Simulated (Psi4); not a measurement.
# UPBE0/def2-SVP (core potential) run of CH2NOSn (SMILES O=C=[N][SnH2])

Aim: the vertical doublet–quartet gap of CH2NOSn at UPBE0/def2-SVP (core potential), from 2 runs. 

The calculation is run with Psi4 1.11.

**1. The molecule**

The species is CH2NOSn (6 atoms), meant as a doublet with charge 0. As SMILES, `O=C=[N][SnH2]`. The coordinates come from a PBE0-D4/def2-TZVP relaxation.

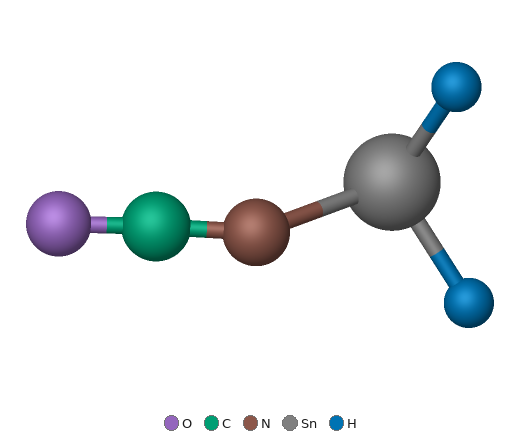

Viewed from a chosen angle; oxygen purple, carbon teal, nitrogen brown, tin grey, hydrogen blue.

**2. Energy and forces at UPBE0/def2-SVP (core potential)**

Contents of ch2nosn.in:

```
memory 2.2 GB

molecule {
  0 2
  O      2.96743693    -4.02473870     2.31944985
  C      2.02087312    -2.27012799     1.36948452
  N      1.15008732    -0.41063749     0.40761393
  Sn    -2.01917236     0.99475183    -1.22756609
  H     -0.89686402     2.45494321    -3.90625287
  H     -3.14280352     3.13505564     0.94977635
  units bohr
  symmetry c1
  no_reorient
  no_com
}

set {
  basis def2-SVP
  reference uks
  puream true
  e_convergence 1e-09
  d_convergence 1e-08
  scf_type pk
  dft_radial_points 99
  dft_spherical_points 590
  maxiter 100
}

energy_value, wavefunction = gradient("pbe0", return_wfn=True)
oeprop(wavefunction, "MAYER_INDICES", "DIPOLE", "LOWDIN_CHARGES", title="PBE0")
```

The run is started by

```console
$ psi4 -i ch2nosn.in -o ch2nosn.out -n 1
```

ch2nosn.out:

```text
[...]
    !!!  WARNING: ECP capability is in beta. Please check occupations closely.  !!!
[...]
  Running in c1 symmetry.
[...]
  Nuclear repulsion =  157.383907045319347
[...]
  Multiplicity = 2
[...]
  Nalpha       = 23
  Nbeta        = 22
[...]
    Number of basis functions: 78
[...]
   @UKS iter   1:  -383.00357458142719   -1.42245e+00   9.48074e-03 DIIS/ADIIS
[...]
   @UKS iter  15:  -383.24396215979465   -2.61480e-12   4.05547e-09 DIIS
[...]
   @S^2 Observed:                7.518071521E-01
[...]
    Orbital Energies [Eh]
    ---------------------
    Alpha Occupied:
       1A    -19.244041     2A    -14.400841     3A    -10.356103
       4A     -5.174762     5A     -3.509750     6A     -3.507482
       7A     -3.503967     8A     -1.111627     9A     -1.079837
      10A     -1.072750    11A     -1.072044    12A     -1.068822
      13A     -1.068233    14A     -0.933015    15A     -0.587902
      16A     -0.508010    17A     -0.470979    18A     -0.468523
      19A     -0.438899    20A     -0.369492    21A     -0.328021
      22A     -0.300666    23A     -0.241710
    Alpha Virtual:
      24A     -0.019038    25A      0.024737    26A      0.028214
[...]
  @UKS Final Energy:  -383.24396215979465
   => Energetics <=
    Nuclear Repulsion Energy =            157.3839070453193472
    One-Electron Energy =                -918.7312170739120347
    Two-Electron Energy =                 408.1577787388744696
    DFT Exchange-Correlation Energy =     -30.0544308700764269
    Empirical Dispersion Energy =           0.0000000000000000
    VV10 Nonlocal Energy =                  0.0000000000000000
    Total Energy =                       -383.2439621597946484
[...]
  -Total Gradient:
     Atom            X                  Y                   Z
    ------   -----------------  -----------------  -----------------
       1       -0.002251475365     0.004228073707    -0.002288702106
       2       -0.004916473278     0.006117374185    -0.003899913022
       3        0.001151492439    -0.005996757880     0.002532646120
       4        0.005411855506    -0.001949609947     0.003093575350
       5       -0.000315583897    -0.001004826896     0.001669766136
       6        0.000911866810    -0.001390909744    -0.001106724258
[...]
 Multipole Moments:
 ------------------------------------------------------------------------------------
     Multipole            Electronic (a.u.)      Nuclear  (a.u.)        Total (a.u.)
 ------------------------------------------------------------------------------------
 L = 1.  Multiply by 2.5417464519 to convert [e a0] to [Debye]
 Dipole X            :          3.5214006           -4.5461141           -1.0247135
 Dipole Y            :         21.7840682          -21.2186009            0.5654673
 Dipole Z            :         -0.2495167           -0.3371271           -0.5866438
 Magnitude           :                                                    1.3091761
[...]
```

Run time: 21 s. Hardware: 1 thread of Intel Xeon Platinum 8488C (Sapphire Rapids), shared host; peak memory 0.88 GiB.

**3. The quartet: the energy at UPBE0/def2-SVP (core potential)**

Contents of input.json:

```json
{
 "schema_name": "qcschema_input",
 "schema_version": 1,
 "molecule": {
  "schema_name": "qcschema_molecule",
  "schema_version": 2,
  "symbols": ["O", "C", "N", "Sn", "H", "H"],
  "geometry": [2.96743693, -4.0247387, 2.31944985, 2.02087312, -2.27012799, 1.36948452, 1.15008732, -0.41063749, 0.40761393, -2.01917236, 0.99475183, -1.22756609, -0.89686402, 2.45494321, -3.90625287, -3.14280352, 3.13505564, 0.94977635],
  "molecular_charge": 0,
  "molecular_multiplicity": 4,
  "fix_symmetry": "c1",
  "fix_com": true,
  "fix_orientation": true
 },
 "driver": "energy",
 "model": {
  "method": "pbe0",
  "basis": "def2-SVP"
 },
 "keywords": {
  "reference": "uks",
  "puream": true,
  "e_convergence": 1e-09,
  "d_convergence": 1e-08,
  "scf_type": "pk",
  "dft_radial_points": 99,
  "dft_spherical_points": 590,
  "maxiter": 100,
  "scf_properties": ["MULLIKEN_CHARGES", "MAYER_INDICES", "QUADRUPOLE"]
 }
}
```

The run is started by

```console
$ psi4 --qcschema input.json -n 1 --memory 2200MB
```

stdout (excerpt; [...] marks lines left out):

```text
[...]
  Running in c1 symmetry.
[...]
  Nuclear repulsion =  157.383907045319347
[...]
  Multiplicity = 4
[...]
  Nalpha       = 24
  Nbeta        = 21
[...]
    Number of basis functions: 78
[...]
   @UKS iter   1:  -382.69035546076680   -1.10923e+00   1.00204e-02 ADIIS/DIIS
[...]
   @UKS iter  24:  -383.02232599978407   -7.73070e-12   3.96515e-09 DIIS
[...]
   @S^2 Observed:                3.763676942E+00
[...]
  @UKS Final Energy:  -383.02232599978407
   => Energetics <=
    Nuclear Repulsion Energy =            157.3839070453193472
    One-Electron Energy =                -917.6981649226387390
    Two-Electron Energy =                 407.2970068271567925
    DFT Exchange-Correlation Energy =     -30.0050749496214522
    Empirical Dispersion Energy =           0.0000000000000000
    VV10 Nonlocal Energy =                  0.0000000000000000
    Total Energy =                       -383.0223259997840728
[...]
 Multipole Moments:
 ------------------------------------------------------------------------------------
     Multipole            Electronic (a.u.)      Nuclear  (a.u.)        Total (a.u.)
 ------------------------------------------------------------------------------------
 L = 1.  Multiply by 2.5417464519 to convert [e a0] to [Debye]
 Dipole X            :          5.0360489           -4.5461141            0.4899348
 Dipole Y            :         20.9893932          -21.2186009           -0.2292076
 Dipole Z            :          0.6205440           -0.3371271            0.2834169
 Magnitude           :                                                    0.6106533
 L = 2.  Multiply by 1.3450342976 to convert [e a0^2] to [Debye ang]
 Quadrupole XX       :       -240.6793428          204.5847638          -36.0945790
 Quadrupole XY       :        184.3795518         -182.6202656            1.7592862
[...]
  Mulliken Charges: (a.u.)
   Center  Symbol    Alpha    Beta     Spin     Total
       1     O     4.19521  3.86074  0.33447 -0.05595
       2     C     2.92792  2.88049  0.04744  0.19159
       3     N     3.82358  3.30031  0.52327 -0.12388
       4    SN    11.84551 10.20252  1.64299 -0.04802
       5     H     0.60064  0.38558  0.21505  0.01378
       6     H     0.60714  0.37036  0.23678  0.02250
   Total alpha = 24.00000, Total beta = 21.00000, Total charge =  0.00000
  Mayer Bond Indices:
[...]
```

The result, in JSON:

```text
{
 "driver": "energy",
 "model": {
  "method": "pbe0",
  "basis": "def2-SVP"
 },
 "success": true,
 "return_result": -383.0223259997841,
 "properties": {
  "calcinfo_nbasis": 78,
  "calcinfo_nmo": 78,
  "calcinfo_nalpha": 24,
  "calcinfo_nbeta": 21,
  "calcinfo_natom": 6,
  "nuclear_repulsion_energy": 157.38390704531935,
  "return_energy": -383.0223259997841,
  "scf_one_electron_energy": -917.6981649226387,
  "scf_two_electron_energy": 407.2970068271568,
  "scf_xc_energy": -30.005074949621452,
  "scf_dipole_moment": [0.48993480990724336, -0.22920764795840753, 0.2834168860638555],
  "scf_total_energy": -383.0223259997841,
  "scf_iterations": 24
 }
}
```

Run time: 24 s. Hardware: 1 thread of Intel Xeon Platinum 8488C (Sapphire Rapids), shared host; peak memory 0.88 GiB.

**4. Results**

Level: UPBE0/def2-SVP (core potential).

```
                                        quantity          value
                           doublet: total energy  -383.24396 Eh
                          doublet: dipole moment         3.33 D
     doublet: HOMO energy (highest over α and β)       -6.58 eV
      doublet: LUMO energy (lowest over α and β)       -3.68 eV
                                   doublet: ⟨S²⟩          0.752
               doublet: largest force on an atom     0.451 eV/Å
                           quartet: total energy  -383.02233 Eh
                          quartet: dipole moment         1.55 D
     quartet: HOMO energy (highest over α and β)       -2.36 eV
                                   quartet: ⟨S²⟩          3.764
vertical energy of the quartet above the doublet       6.031 eV
```

In words: At this shape the quartet lies 6.03 eV (139 kcal/mol) above the doublet. The largest force (doublet) is 0.45 eV/Å: the shape isn't a stationary point for this species at this level.
